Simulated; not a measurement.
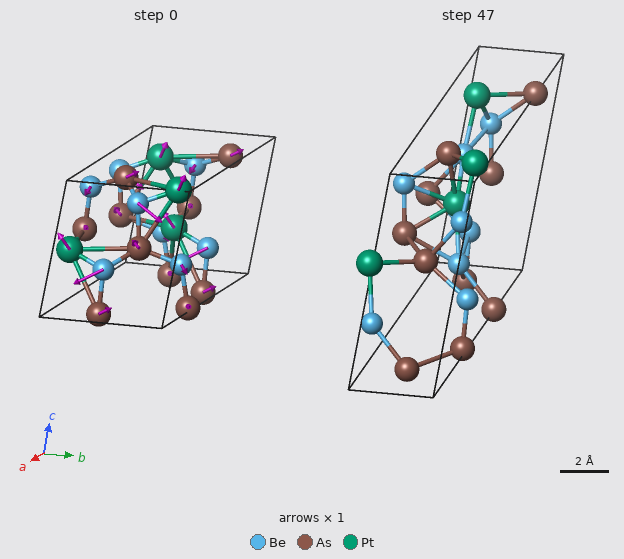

The structure of a crystal of Be$_{2}$As$_{2}$Pt (built on the Ge2N2O-9 type type) before (left) and after (right) a relaxation, at one scale. The purple arrows give the displacements (the part carried along by the change of the cell is left out), at their true length.

A ball-and-stick model of the conventional cell (2 times the calculation's cell), seen slightly off an axis. Lengths and directions refer to the drawn axes.

Computed with DFT, PBEsol, plane waves, PAW. Set-up: plane-wave cutoff 420 eV; k-point mesh 4 × 4 × 4; occupations fermi dirac; smearing width 0.03 eV; no spin polarisation; cell and atoms relaxed; force threshold 0.01 eV/Å; at most 120 steps.

What changed between the two?

Answer. The run was cut off at its time limit before the relaxation converged, so the last structure is only a point on the way. Over 41 accepted moves (47 points after the start) the energy falls by 15.100 eV per cell of the calculation. Largest force component: 4.3 eV/Å at the start, 0.13 eV/Å at the end. Pressure: 41.58 GPa at the start and 0.86 GPa at the end. The line search rejected the trial steps at points 16, 23, 25, 29, 43 of the run. At 1 point the geometry stayed and the basis and grid were re-selected for the new cell (energy shift of 0.250 eV per cell of the calculation at most each time). The largest moves relative to the cell, 1.45 Å, are those of Be atoms. By element the largest moves are Be 1.45 Å, Pt 0.94 Å, As 0.65 Å. Cell: a 10.253 → 11.034 Å (+7.6 %), b 5.566 → 3.845 Å (−30.9 %), c 6.145 → 9.647 Å (+57.0 %), β 122.0° → 137.1°. Volume −6.4 %. Some distances before and after: As–Be 6.011 → 2.895 Å, As–Be 5.281 → 2.657 Å, As–Be 1.913 → 3.669 Å, As–As 3.083 → 4.831 Å. New bonds form, among them: As–Pt (3.85 → 2.66 Å). Bonds break, among them: As–Be (1.91 → 3.01 Å), As–Be (1.91 → 3.67 Å). Bond angles that change, for instance: Be–Pt–As 160.4° → 95.4°, Be–Pt–Be 125.0° → 60.1°, Be–Pt–As 160.2° → 102.5°. The space group stays Cc (No. 9). The run took 5.7 min on 4 threads of Arm Neoverse V1, on a shared host, peak memory 0.62 GiB.
